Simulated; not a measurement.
Geometry relaxation, with input and output: C2H8AlN (part 2 of 2)

C2H8AlN; RKS PBE-D4/pcseg-2.

Geometry of the input (Å):
```
Al -1.1571  0.1922  0.8774
N  0.5391  -0.5284  0.2678
C  0.5898  -1.2608  -0.9905
C  -0.4482  1.8785  0.5819
H  0.4495  0.7131  0.0412
H  -2.4104  -0.7779  0.8684
H  1.2649  -0.8309  0.9053
H  -0.0721  -0.7698  -1.7116
H  1.5965  -1.2597  -1.4172
H  0.2546  -2.2962  -0.8869
H  -1.0085  2.7559  0.2623
H  0.4019  2.1842  1.2018
```

## Trajectory as extended XYZ, continued
```
12
Properties=species:S:1:pos:R:3:forces:R:3 step=10 energy=-10282.79162
Al   -1.1728    0.2173    0.9001    0.0409   0.1553   0.0012
N     0.5585   -0.5288    0.2657   -0.1416   0.6417  -0.1634
C     0.5922   -1.2908   -0.9938    0.0228   0.0983   0.0355
C    -0.4767    1.9226    0.6134   -0.2664   0.0364   0.1068
H     0.5018    0.6532    0.0455    0.2971  -0.9118  -0.0315
H    -2.4207   -0.7599    0.7475   -0.0027  -0.0040   0.0002
H     1.3046   -0.8180    0.8973    0.0217   0.0424   0.0590
H    -0.0850   -0.8058   -1.7114   -0.0187  -0.0031  -0.0185
H     1.6000   -1.2991   -1.4311    0.0262  -0.0123  -0.0334
H     0.2536   -2.3257   -0.8551   -0.0110  -0.0112   0.0242
H    -1.1049    2.7979    0.4004    0.0635  -0.0295   0.0410
H     0.4494    2.2371    1.1216   -0.0317  -0.0022  -0.0211
12
Properties=species:S:1:pos:R:3:forces:R:3 step=11 energy=-10282.83569
Al   -1.1786    0.2288    0.8972    0.0515   0.1953  -0.0039
N     0.5626   -0.5265    0.2604   -0.1922   0.8484  -0.2134
C     0.5943   -1.3000   -0.9940    0.0298   0.1309   0.0445
C    -0.4929    1.9390    0.6238   -0.3210   0.0544   0.1507
H     0.5261    0.6288    0.0413    0.3810  -1.1702  -0.0317
H    -2.4189   -0.7536    0.7155    0.0036   0.0001   0.0054
H     1.3081   -0.8125    0.8936    0.0262   0.0555   0.0784
H    -0.0830   -0.8198   -1.7134   -0.0246  -0.0053  -0.0244
H     1.6022   -1.3143   -1.4298    0.0338  -0.0174  -0.0438
H     0.2536   -2.3316   -0.8413   -0.0135  -0.0124   0.0325
H    -1.1365    2.8167    0.4628    0.1187  -0.0700   0.0532
H     0.4631    2.2449    1.0839   -0.0933  -0.0094  -0.0475
12
Properties=species:S:1:pos:R:3:forces:R:3 step=12 energy=-10282.90393
Al   -1.1849    0.2443    0.8908    0.0606   0.2259  -0.0160
N     0.5680   -0.5244    0.2526   -0.2363   1.0272  -0.2590
C     0.5981   -1.3123   -0.9949    0.0367   0.1574   0.0472
C    -0.5172    1.9624    0.6372   -0.3397   0.0763   0.2022
H     0.5640    0.5990    0.0326    0.4392  -1.3639  -0.0191
H    -2.4158   -0.7457    0.6821    0.0152   0.0067   0.0150
H     1.3086   -0.8103    0.8909    0.0267   0.0679   0.0947
H    -0.0756   -0.8359   -1.7190   -0.0288  -0.0097  -0.0276
H     1.6071   -1.3381   -1.4266    0.0369  -0.0228  -0.0508
H     0.2505   -2.3384   -0.8258   -0.0141  -0.0084   0.0402
H    -1.1771    2.8419    0.5474    0.2019  -0.1371   0.0523
H     0.4742    2.2577    1.0327   -0.1983  -0.0195  -0.0791
12
Properties=species:S:1:pos:R:3:forces:R:3 step=13 energy=-10282.99214
Al   -1.1899    0.2638    0.8789    0.0686   0.2359  -0.0367
N     0.5745   -0.5224    0.2419   -0.2456   1.1075  -0.2812
C     0.6036   -1.3266   -0.9974    0.0429   0.1610   0.0326
C    -0.5511    1.9928    0.6524   -0.3040   0.0900   0.2508
H     0.6229    0.5661    0.0180    0.4290  -1.4023   0.0116
H    -2.4097   -0.7386    0.6572    0.0295   0.0125   0.0262
H     1.3019   -0.8166    0.8918    0.0188   0.0757   0.0982
H    -0.0591   -0.8502   -1.7307   -0.0275  -0.0169  -0.0232
H     1.6158   -1.3733   -1.4200    0.0283  -0.0268  -0.0475
H     0.2397   -2.3440   -0.8122   -0.0109   0.0049   0.0446
H    -1.2236    2.8714    0.6507    0.2905  -0.2141   0.0211
H     0.4751    2.2777    0.9694   -0.3195  -0.0273  -0.0966
12
Properties=species:S:1:pos:R:3:forces:R:3 step=14 energy=-10283.14381
Al   -1.2019    0.3046    0.8598    0.0404   0.0806  -0.1014
N     0.5841   -0.5042    0.2186   -0.2478  -1.1173   0.4584
C     0.6096   -1.3363   -1.0036    0.0009  -0.0299  -0.0240
C    -0.6269    2.0427    0.6897    0.1044   0.3713   0.2398
H     0.7813    0.4555   -0.0054    0.6273   1.0615  -0.4372
H    -2.3878   -0.7359    0.6353    0.0329  -0.0110   0.0436
H     1.2766   -0.8287    0.9028   -0.2111   0.0157  -0.0738
H    -0.0403   -0.8658   -1.7512   -0.0213  -0.0125  -0.0088
H     1.6236   -1.4216   -1.4196   -0.0093  -0.0105   0.0052
H     0.2195   -2.3386   -0.7870    0.0094   0.0538   0.0182
H    -1.2909    2.9276    0.7879    0.4161  -0.3547   0.0236
H     0.4531    2.3007    0.8728   -0.7419  -0.0473  -0.1435
12
Properties=species:S:1:pos:R:3:forces:R:3 step=15 energy=-10283.24542
Al   -1.1538    0.3113    0.8229   -0.1561   0.1909  -0.0863
N     0.6078   -0.4935    0.2100    0.0309  -0.2083   0.1859
C     0.5988   -1.3341   -1.0044   -0.0115  -0.1782  -0.2013
C    -0.6848    2.0772    0.6857    0.1215   0.3198   0.2713
H     0.9792    0.4317   -0.0198    0.2495   0.1601  -0.0104
H    -2.3178   -0.7669    0.6476    0.0677  -0.0223   0.0391
H     1.2048   -0.9044    0.9344   -0.0555   0.0370  -0.0698
H    -0.0142   -0.8257   -1.7602    0.0206  -0.0485  -0.0062
H     1.6124   -1.4902   -1.4102   -0.1144  -0.0123   0.0660
H     0.1350   -2.3057   -0.7811    0.0630   0.1152  -0.0157
H    -1.3582    2.9354    0.8805    0.3311  -0.3189  -0.0769
H     0.3909    2.3651    0.7945   -0.5468  -0.0346  -0.0957
12
Properties=species:S:1:pos:R:3:forces:R:3 step=16 energy=-10283.27717
Al   -1.1762    0.3948    0.7448    0.5243   0.1267  -0.1210
N     0.6243   -0.4870    0.1891   -0.0699  -0.0181  -0.0956
C     0.5811   -1.3625   -1.0199    0.0261   0.1492   0.1129
C    -0.7386    2.1687    0.7882   -0.0168  -0.5291  -0.0961
H     1.1577    0.3687   -0.0016    0.0357  -0.0642  -0.0562
H    -2.1394   -0.8467    0.6055   -0.2834  -0.0508   0.0666
H     1.1231   -0.9774    0.9369   -0.0721   0.0616   0.0203
H    -0.0161   -0.8729   -1.7998    0.0375   0.0291   0.0517
H     1.5877   -1.5691   -1.4051    0.0249  -0.0136  -0.0298
H     0.0951   -2.3082   -0.7593   -0.0478   0.0143   0.0345
H    -1.4012    2.9954    0.9944   -0.3153   0.2999   0.1122
H     0.3026    2.4962    0.7267    0.1569  -0.0050   0.0006
12
Properties=species:S:1:pos:R:3:forces:R:3 step=17 energy=-10283.28624
Al   -1.1243    0.3771    0.7300   -0.0847   0.0634  -0.0345
N     0.6505   -0.4827    0.1848    0.7110   0.4475   0.0186
C     0.5853   -1.3508   -1.0225    0.0123  -0.0997  -0.1014
C    -0.7683    2.1698    0.7633    0.1365  -0.1432   0.0329
H     1.2699    0.3481   -0.0049   -0.6352  -0.8050   0.2575
H    -2.1789   -0.8482    0.6662    0.1745   0.2290   0.0442
H     1.0943   -1.0134    0.9518   -0.1162   0.2890  -0.2461
H     0.0271   -0.8168   -1.8047    0.0800  -0.0507   0.0387
H     1.5898   -1.6142   -1.3970   -0.1672   0.0191   0.0570
H     0.0329   -2.2699   -0.7714    0.0786   0.1679  -0.0422
H    -1.4542    2.9802    1.0292    0.0284  -0.0839  -0.0400
H     0.2760    2.5208    0.6752   -0.2181  -0.0335   0.0154
12
Properties=species:S:1:pos:R:3:forces:R:3 step=18 energy=-10283.31715
Al   -1.1196    0.3739    0.7341    0.1068   0.1624  -0.0330
N     0.6584   -0.4861    0.1764    0.0412  -0.0314   0.0310
C     0.5904   -1.3491   -1.0334   -0.0114   0.0288   0.0025
C    -0.7706    2.1605    0.7663   -0.0490  -0.1099   0.0397
H     1.2601    0.3254   -0.0025   -0.0721   0.0136   0.0153
H    -2.1646   -0.8238    0.7269   -0.0263  -0.0386   0.0072
H     1.1035   -1.0040    0.9405   -0.0321   0.0207  -0.0337
H     0.0900   -0.7929   -1.8370    0.0242  -0.0085   0.0510
H     1.5869   -1.6621   -1.3722    0.0038  -0.0280   0.0019
H    -0.0131   -2.2308   -0.7936   -0.0136  -0.0235  -0.0475
H    -1.4800    2.9581    1.0019    0.0050  -0.0328   0.0006
H     0.2587    2.5310    0.6927    0.0234   0.0473  -0.0350
12
Properties=species:S:1:pos:R:3:forces:R:3 step=19 energy=-10283.30404 accepted=F
Al   -1.1149    0.3837    0.6879    0.0513  -0.1643   0.1048
N     0.6637   -0.5001    0.1883   -0.0304  -0.1135  -0.0141
C     0.5887   -1.3641   -1.0196    0.1701   0.3328  -0.0918
C    -0.7674    2.1568    0.7809   -0.0651   0.0388   0.0525
H     1.2320    0.3287   -0.0159    0.0503  -0.0317   0.0285
H    -2.1384   -0.8304    0.7506   -0.0609  -0.0172   0.0112
H     1.1378   -0.9971    0.9457   -0.0687   0.0281   0.0929
H     0.1636   -0.7333   -1.8026   -0.0508  -0.0758  -0.2982
H     1.5742   -1.7300   -1.3317    0.0575  -0.0135  -0.0187
H    -0.0789   -2.2102   -0.8584   -0.1368  -0.0770   0.1896
H    -1.4922    2.9268    1.0514   -0.0381   0.0341  -0.0417
H     0.2320    2.5693    0.6235    0.1216   0.0591  -0.0150
12
Properties=species:S:1:pos:R:3:forces:R:3 step=20 energy=-10283.32144
Al   -1.1091    0.3750    0.7307   -0.0248   0.0211  -0.0241
N     0.6572   -0.4945    0.1799    0.0126  -0.0181  -0.0109
C     0.5936   -1.3506   -1.0348   -0.0041   0.0127  -0.0031
C    -0.7652    2.1569    0.7942    0.0588   0.0251  -0.0659
H     1.2464    0.3257    0.0036    0.0038   0.0113   0.0093
H    -2.1603   -0.8229    0.7445    0.0076   0.0018   0.0293
H     1.1031   -1.0084    0.9443   -0.0085  -0.0065  -0.0037
H     0.1200   -0.7750   -1.8394    0.0135  -0.0042   0.0050
H     1.5886   -1.6841   -1.3596   -0.0042  -0.0056   0.0123
H    -0.0344   -2.2222   -0.8200   -0.0030   0.0037  -0.0052
H    -1.4903    2.9473    1.0069    0.0261  -0.0378   0.0316
H     0.2505    2.5529    0.6497   -0.0778  -0.0034   0.0255
12
Properties=species:S:1:pos:R:3:forces:R:3 step=21 energy=-10283.32140 accepted=F
Al   -1.1091    0.3888    0.6956   -0.0702  -0.1473   0.0830
N     0.6533   -0.5015    0.1731   -0.0696  -0.0176  -0.0948
C     0.6042   -1.3564   -1.0440    0.0107  -0.0105  -0.0385
C    -0.7781    2.1679    0.7742    0.1522   0.1965   0.0744
H     1.2505    0.3140    0.0117    0.0803   0.0362  -0.0088
H    -2.1395   -0.8254    0.8156    0.0147   0.0414  -0.0127
H     1.0763   -1.0184    0.9474   -0.0175  -0.0130   0.0282
H     0.1926   -0.7571   -1.8670    0.0383  -0.0440   0.0271
H     1.5980   -1.7368   -1.3245   -0.0624   0.0234   0.0116
H    -0.0738   -2.2005   -0.8619    0.0413   0.0622   0.0114
H    -1.4984    2.9335    1.0844    0.0526  -0.0720  -0.0912
H     0.2239    2.5919    0.5955   -0.1704  -0.0554   0.0104
12
Properties=species:S:1:pos:R:3:forces:R:3 step=22 energy=-10283.32428
Al   -1.1106    0.3749    0.7274    0.0055   0.0028  -0.0027
N     0.6556   -0.4981    0.1804   -0.0125  -0.0145  -0.0076
C     0.5971   -1.3460   -1.0400    0.0035   0.0130  -0.0005
C    -0.7659    2.1561    0.7775    0.0234   0.0209  -0.0080
H     1.2506    0.3208    0.0173    0.0062   0.0013   0.0042
H    -2.1570   -0.8250    0.7841    0.0013  -0.0010   0.0126
H     1.0897   -1.0209    0.9456   -0.0060   0.0004  -0.0031
H     0.1447   -0.7592   -1.8484    0.0141  -0.0004   0.0032
H     1.5919   -1.6934   -1.3505   -0.0043  -0.0095   0.0022
H    -0.0479   -2.2084   -0.8388   -0.0003  -0.0026  -0.0067
H    -1.4916    2.9372    1.0172    0.0036  -0.0085   0.0061
H     0.2434    2.5621    0.6282   -0.0345  -0.0021   0.0003
12
Properties=species:S:1:pos:R:3:forces:R:3 step=23 energy=-10283.32604
Al   -1.1085    0.3760    0.7254    0.0059  -0.0298   0.0113
N     0.6545   -0.5049    0.1812   -0.0440  -0.0158  -0.0107
C     0.6021   -1.3416   -1.0471   -0.0048   0.0011  -0.0176
C    -0.7678    2.1569    0.7731    0.0178   0.0456   0.0028
H     1.2579    0.3102    0.0345    0.0280   0.0100  -0.0038
H    -2.1485   -0.8266    0.8333    0.0051   0.0050   0.0048
H     1.0731   -1.0386    0.9473   -0.0017  -0.0017   0.0026
H     0.1834   -0.7367   -1.8613    0.0234  -0.0167   0.0240
H     1.5949   -1.7131   -1.3373   -0.0217  -0.0014   0.0008
H    -0.0701   -2.1892   -0.8674    0.0203   0.0196  -0.0095
H    -1.4994    2.9276    1.0289    0.0009  -0.0004  -0.0055
H     0.2283    2.5799    0.5894   -0.0291  -0.0155   0.0008
12
Properties=species:S:1:pos:R:3:forces:R:3 step=24 energy=-10283.32442 accepted=F
Al   -1.0991    0.3862    0.7481    0.0069   0.1025  -0.0407
N     0.6489   -0.5147    0.1747    0.1928   0.0494   0.0463
C     0.6121   -1.3409   -1.0624   -0.0515   0.0174   0.0060
C    -0.7889    2.1791    0.7740   -0.1056  -0.1780   0.0045
H     1.2978    0.2744    0.0534   -0.1134  -0.0856   0.0232
H    -2.1209   -0.8256    0.9029   -0.0067  -0.0099   0.0067
H     1.0310   -1.0744    0.9439   -0.0137   0.0307  -0.0302
H     0.2418   -0.7194   -1.8835   -0.0311   0.0351  -0.0382
H     1.5966   -1.7460   -1.3294    0.0517   0.0177   0.0407
H    -0.0877   -2.1684   -0.9114   -0.0525  -0.0240   0.0036
H    -1.5236    2.9444    1.0367   -0.0017  -0.0220   0.0113
H     0.1921    2.6053    0.5530    0.1247   0.0669  -0.0331
12
Properties=species:S:1:pos:R:3:forces:R:3 step=25 energy=-10283.32720
Al   -1.1017    0.3757    0.7345    0.0053   0.0116   0.0030
N     0.6559   -0.5112    0.1841   -0.0060   0.0045   0.0012
C     0.6035   -1.3357   -1.0526   -0.0030   0.0030  -0.0078
C    -0.7751    2.1605    0.7673    0.0047   0.0040  -0.0030
H     1.2763    0.2940    0.0508    0.0023  -0.0013   0.0018
H    -2.1340   -0.8293    0.8676   -0.0056  -0.0112   0.0053
H     1.0585   -1.0588    0.9490    0.0038  -0.0074   0.0008
H     0.2084   -0.7149   -1.8654    0.0069  -0.0061   0.0028
H     1.5915   -1.7251   -1.3342   -0.0047   0.0018   0.0053
H    -0.0866   -2.1714   -0.8895    0.0013   0.0056  -0.0061
H    -1.5107    2.9273    1.0233   -0.0009  -0.0025  -0.0010
H     0.2140    2.5891    0.5651   -0.0042  -0.0020  -0.0023
12
Properties=species:S:1:pos:R:3:forces:R:3 step=26 energy=-10283.32784
Al   -1.0984    0.3740    0.7427    0.0060   0.0141   0.0017
N     0.6556   -0.5172    0.1888    0.0129   0.0098   0.0121
C     0.6045   -1.3278   -1.0573   -0.0029  -0.0037  -0.0111
C    -0.7786    2.1606    0.7583   -0.0034  -0.0090  -0.0003
H     1.2871    0.2822    0.0693   -0.0137  -0.0132   0.0027
H    -2.1236   -0.8346    0.9029   -0.0034  -0.0049   0.0031
H     1.0467   -1.0781    0.9506   -0.0012  -0.0004  -0.0109
H     0.2305   -0.6923   -1.8689    0.0068  -0.0073   0.0115
H     1.5896   -1.7310   -1.3298   -0.0079   0.0024   0.0017
H    -0.1013   -2.1539   -0.9116    0.0066   0.0129  -0.0049
H    -1.5165    2.9243    1.0165   -0.0010   0.0010  -0.0022
H     0.2044    2.5939    0.5385    0.0013  -0.0017  -0.0034
12
Properties=species:S:1:pos:R:3:forces:R:3 step=27 energy=-10283.32848
Al   -1.0938    0.3687    0.7579   -0.0012   0.0078   0.0026
N     0.6557   -0.5277    0.1995    0.0338   0.0031   0.0239
C     0.6058   -1.3130   -1.0635   -0.0044   0.0020  -0.0018
C    -0.7820    2.1571    0.7420   -0.0077  -0.0130  -0.0029
H     1.2995    0.2655    0.1019   -0.0292  -0.0299   0.0024
H    -2.1126   -0.8417    0.9562    0.0092   0.0101  -0.0004
H     1.0330   -1.1099    0.9533   -0.0109   0.0166  -0.0295
H     0.2585   -0.6537   -1.8677    0.0046  -0.0041   0.0116
H     1.5859   -1.7327   -1.3283   -0.0039   0.0008  -0.0027
H    -0.1202   -2.1258   -0.9448    0.0085   0.0118  -0.0010
H    -1.5227    2.9190    0.9979    0.0037   0.0014  -0.0030
H     0.1929    2.5944    0.4956   -0.0025  -0.0064   0.0008
12
Properties=species:S:1:pos:R:3:forces:R:3 step=28 energy=-10283.32877
Al   -1.0885    0.3615    0.7789   -0.0032   0.0170   0.0074
N     0.6554   -0.5411    0.2142    0.0578  -0.0024   0.0227
C     0.6062   -1.2942   -1.0695   -0.0259   0.0099  -0.0054
C    -0.7879    2.1516    0.7123   -0.0011  -0.0352   0.0188
H     1.3098    0.2465    0.1406   -0.0401  -0.0458  -0.0011
H    -2.0994   -0.8494    1.0159    0.0098   0.0177  -0.0096
H     1.0206   -1.1471    0.9560   -0.0209   0.0305  -0.0456
H     0.2812   -0.6072   -1.8609    0.0110  -0.0244   0.0344
H     1.5815   -1.7264   -1.3330   -0.0084   0.0055  -0.0005
H    -0.1371   -2.0964   -0.9799    0.0270   0.0324  -0.0007
H    -1.5279    2.9149    0.9658    0.0000   0.0021  -0.0097
H     0.1861    2.5874    0.4598   -0.0059  -0.0072  -0.0109
12
Properties=species:S:1:pos:R:3:forces:R:3 step=29 energy=-10283.32589 accepted=F
Al   -1.0770    0.3453    0.8254   -0.0097   0.0658  -0.0492
N     0.6577   -0.5627    0.2430    0.0929  -0.0428   0.0255
C     0.6033   -1.2601   -1.0753   -0.0625   0.0415   0.0061
C    -0.7830    2.1358    0.7004   -0.0182  -0.0095  -0.1016
H     1.3245    0.2185    0.2049   -0.0618  -0.0840  -0.0061
H    -2.0880   -0.8618    1.0840    0.0222   0.0256   0.0203
H     1.0100   -1.2066    0.9610   -0.0364   0.0722  -0.1001
H     0.3020   -0.5298   -1.8400    0.0273  -0.0758   0.0944
H     1.5717   -1.7037   -1.3468   -0.0188   0.0140   0.0013
H    -0.1601   -2.0497   -1.0280    0.0678   0.0819   0.0078
H    -1.5355    2.9068    0.8938    0.0466  -0.0412   0.0435
H     0.1744    2.5682    0.3776   -0.0494  -0.0476   0.0583
12
Properties=species:S:1:pos:R:3:forces:R:3 step=30 energy=-10283.32921
Al   -1.0873    0.3533    0.7938    0.0050   0.0275  -0.0008
N     0.6560   -0.5488    0.2270    0.0383  -0.0139   0.0034
C     0.6055   -1.2796   -1.0696   -0.0287   0.0106  -0.0067
C    -0.7862    2.1418    0.7011    0.0039  -0.0117  -0.0032
H     1.3122    0.2379    0.1660   -0.0293  -0.0304   0.0049
H    -2.1016   -0.8519    1.0370    0.0074   0.0036   0.0026
H     1.0185   -1.1680    0.9586   -0.0178   0.0275  -0.0349
H     0.2825   -0.5772   -1.8485    0.0134  -0.0307   0.0351
H     1.5797   -1.7099   -1.3402   -0.0090   0.0046  -0.0013
H    -0.1404   -2.0809   -0.9941    0.0284   0.0303  -0.0031
H    -1.5225    2.9112    0.9479    0.0058  -0.0034  -0.0077
H     0.1835    2.5722    0.4210   -0.0174  -0.0139   0.0117
12
Properties=species:S:1:pos:R:3:forces:R:3 step=31 energy=-10283.32940
Al   -1.0858    0.3490    0.8044    0.0062   0.0216  -0.0093
N     0.6561   -0.5532    0.2336    0.0216  -0.0163   0.0038
C     0.6035   -1.2710   -1.0701   -0.0288   0.0135  -0.0068
C    -0.7847    2.1359    0.6931    0.0061   0.0132  -0.0174
H     1.3117    0.2336    0.1789   -0.0115  -0.0126  -0.0004
H    -2.0995   -0.8546    1.0519   -0.0011  -0.0039   0.0032
H     1.0188   -1.1791    0.9585   -0.0084   0.0111  -0.0200
H     0.2770   -0.5612   -1.8405    0.0125  -0.0274   0.0313
H     1.5776   -1.6969   -1.3479   -0.0071   0.0047   0.0022
H    -0.1407   -2.0740   -1.0006    0.0234   0.0240  -0.0028
H    -1.5239    2.9098    0.9172    0.0170  -0.0113   0.0060
H     0.1900    2.5618    0.4216   -0.0299  -0.0165   0.0103
12
Properties=species:S:1:pos:R:3:forces:R:3 step=32 energy=-10283.32953
Al   -1.0861    0.3479    0.8063    0.0065   0.0166  -0.0047
N     0.6557   -0.5550    0.2361    0.0110  -0.0148  -0.0048
C     0.6035   -1.2679   -1.0700   -0.0234   0.0120  -0.0076
C    -0.7853    2.1342    0.6874    0.0062   0.0153  -0.0073
H     1.3115    0.2316    0.1846   -0.0041  -0.0056   0.0002
H    -2.0992   -0.8554    1.0573   -0.0024  -0.0042   0.0029
H     1.0174   -1.1836    0.9589   -0.0065   0.0072  -0.0114
H     0.2770   -0.5554   -1.8376    0.0109  -0.0238   0.0259
H     1.5777   -1.6926   -1.3493   -0.0054   0.0036   0.0015
H    -0.1403   -2.0713   -1.0038    0.0187   0.0192  -0.0020
H    -1.5214    2.9096    0.9163    0.0141  -0.0117  -0.0007
H     0.1895    2.5580    0.4139   -0.0255  -0.0138   0.0082
```

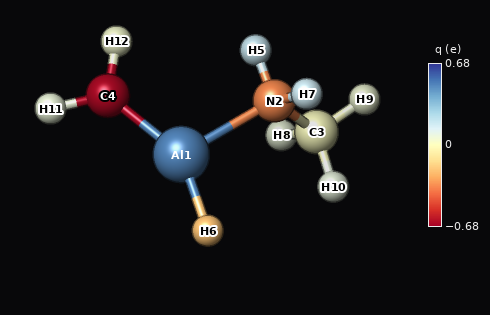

*Mulliken charges, as the colour of each atom (ball-and-stick view, seen at a tilt; atoms are numbered from 1 in the order of the input).*

By element: Al +0.50, N −0.34, C −0.65 to +0.01 and H −0.21 to +0.19 e.

## Results in brief

| quantity | value |
| --- | --- |
| outcome | converged |
| total energy | −10283.3296 eV |
| mean-field energy | −10283.1277 eV |
| dispersion energy | −0.2019 eV |
| SCF solution under orbital rotations | stable |
| largest force (length of the vector) at the end | 0.037 eV/Å |
| dipole moment | 6.46 D |
| wall time | 2.4 min (CPU time 7.9 min) |
| peak memory | 0.52 GiB |

Hardware used: 4 threads of Intel Xeon at 2.5 GHz. The host was shared, and the program was a development build.
